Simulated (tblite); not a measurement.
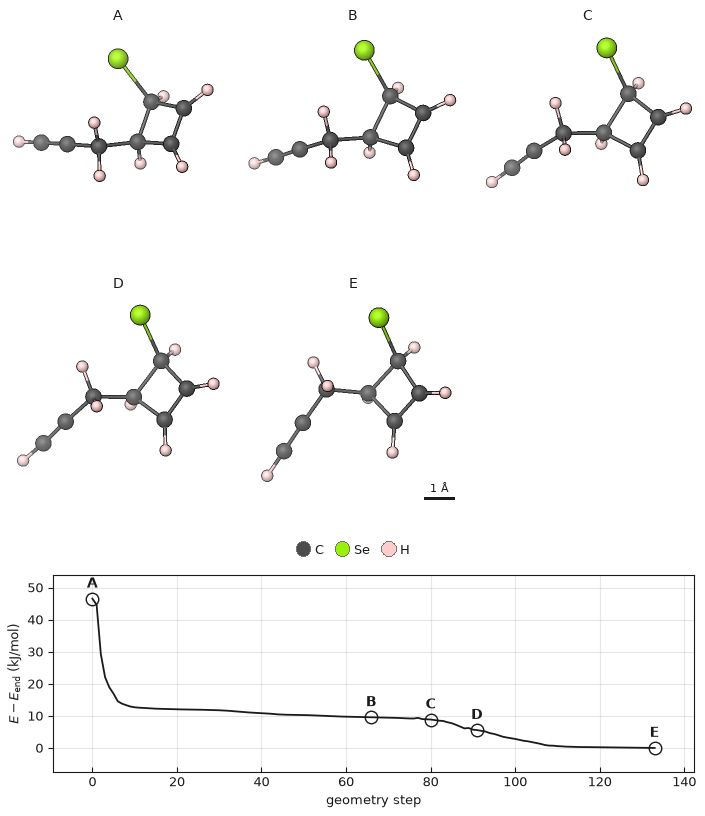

Frames of a relaxation of C7H7Se (charge −1), marked on the history of the run. Style: ball-and-stick. Shown from a free direction.

These are results of GFN2-xTB geometry optimisation, gas phase in tblite 0.8.0, not measurements. 

Describe the path.

The atom that moves furthest after the best rigid fit is an H atom (2.54 Å). By element the largest moves are H 2.54 Å, C 1.54 Å, Se 1.36 Å. Among the contacts that change: C–C 1.473 → 1.559 Å, C–C 1.459 → 1.505 Å, C–H 1.133 → 1.098 Å, C–C 1.222 → 1.198 Å. Bond angles that change, for instance: C–C–Se 111.2° → 116.9°, Se–C–H 110.3° → 106.0°, H–C–H 111.3° → 107.4°. Among other motions, torsion angles change about C–C by about 105°. The energy falls by 46.5 kJ/mol in 133 geometry steps. The run took 3 s on 1 thread of Intel(R) Xeon(R) Processor @ 2.50GHz, with other jobs on the host. From step 0 to 66: an H atom moves most (0.74 Å), energy −37.0 kJ/mol. From step 66 to 80: an H atom moves most (0.67 Å), energy −0.71 kJ/mol. From step 80 to 91: an H atom moves most (0.46 Å), energy −3.29 kJ/mol. From step 91 to 133: an H atom moves most (0.77 Å), energy −5.57 kJ/mol.

```json
{"step": "0", "E − E(0), kJ/mol": "0.00"}
{"step": "1", "E − E(0), kJ/mol": "-1.93"}
{"step": "2", "E − E(0), kJ/mol": "-17.32"}
{"step": "3", "E − E(0), kJ/mol": "-24.48"}
{"step": "4", "E − E(0), kJ/mol": "-27.64"}
{"step": "5", "E − E(0), kJ/mol": "-29.62"}
{"step": "6", "E − E(0), kJ/mol": "-31.99"}
{"step": "7", "E − E(0), kJ/mol": "-32.73"}
{"step": "8", "E − E(0), kJ/mol": "-33.21"}
{"step": "9", "E − E(0), kJ/mol": "-33.63"}
{"step": "10", "E − E(0), kJ/mol": "-33.87"}
{"step": "16", "E − E(0), kJ/mol": "-34.33"}
{"step": "23", "E − E(0), kJ/mol": "-34.56"}
{"step": "29", "E − E(0), kJ/mol": "-34.75"}
{"step": "36", "E − E(0), kJ/mol": "-35.39"}
{"step": "42", "E − E(0), kJ/mol": "-35.86"}
{"step": "49", "E − E(0), kJ/mol": "-36.26"}
{"step": "55", "E − E(0), kJ/mol": "-36.54"}
{"step": "62", "E − E(0), kJ/mol": "-36.84"}
{"step": "68", "E − E(0), kJ/mol": "-37.04"}
{"step": "75", "E − E(0), kJ/mol": "-37.35"}
{"step": "81", "E − E(0), kJ/mol": "-37.86"}
{"step": "88", "E − E(0), kJ/mol": "-40.44"}
{"step": "94", "E − E(0), kJ/mol": "-41.91"}
{"step": "101", "E − E(0), kJ/mol": "-44.01"}
{"step": "107", "E − E(0), kJ/mol": "-45.61"}
{"step": "114", "E − E(0), kJ/mol": "-46.22"}
{"step": "120", "E − E(0), kJ/mol": "-46.31"}
{"step": "127", "E − E(0), kJ/mol": "-46.47"}
{"step": "133", "E − E(0), kJ/mol": "-46.54"}
```
